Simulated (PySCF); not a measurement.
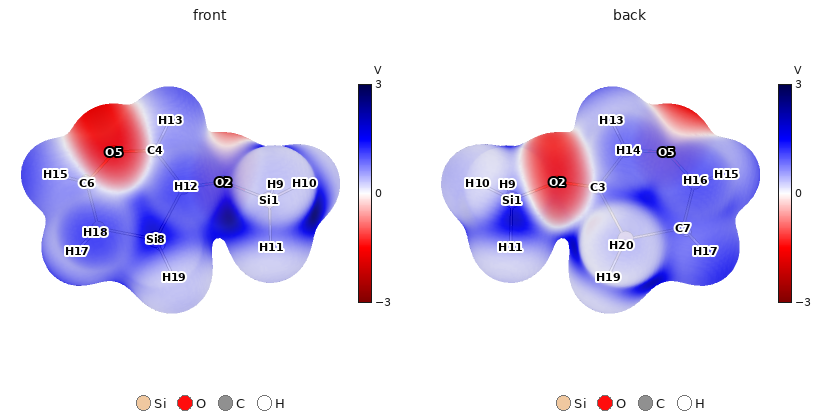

Figure 1: C4H12O2Si2 (SMILES [SiH3]O[C@H]1COCC[SiH2]1). The molecular electrostatic potential painted on the density surface at 0.004 e/bohr³, seen from the front and from behind; the colour scale runs from red (negative) to blue (positive).

Geometry: PBE0-D3(BJ)/def2-SVP.

These are results of CAM-B3LYP/def2-SVPD, SCF density, gas phase (PySCF 2.14.0), not measurements.

Input

```
{"job": {"kind": "uv", "xc": "CAM-B3LYP", "basis": "def2-SVPD", "ip": true, "dynamic": true}, "charge": 0, "multiplicity": 1}
Si     2.592716    -0.922244     0.986482
O      1.303510    -0.503608     0.018493
C      0.042209    -0.084971     0.499892
C     -0.581706     0.832544    -0.558184
O     -1.821567     1.346029    -0.161996
C     -2.892007     0.437793    -0.223508
C     -2.844095    -0.625714     0.874789
Si    -1.178515    -1.516062     0.829927
H      2.888770     0.175351     1.960564
H      3.749132    -1.140245     0.077470
H      2.308636    -2.172442     1.758556
H      0.144177     0.519999     1.424832
H      0.091685     1.686660    -0.732587
H     -0.661807     0.277545    -1.516089
H     -3.806884     1.043926    -0.134588
H     -2.918573    -0.048194    -1.221050
H     -3.682135    -1.333020     0.762015
H     -2.962412    -0.139193     1.857843
H     -0.878509    -2.262913     2.090093
H     -1.111664    -2.462778    -0.326882
```

Run with:

```sh
OMP_NUM_THREADS=1 python probes_run.py task.json out
```

Q: Where is the surface potential most negative and most positive?

A: The most negative region (about −1.6 V, or −37 kcal/mol for a unit charge) lies over O5, the most positive (about +2.3 V, or +53 kcal/mol for a unit charge) over Si1. O5 is a likely acceptor of a hydrogen bond.

The TDDFT CAM-B3LYP/def2-SVPD run behind this (20 atoms in its input) took 9.9 min of wall time on one thread of Arm Neoverse N1, with a peak memory of 1.4 GiB. The host was shared, so the time is rough.
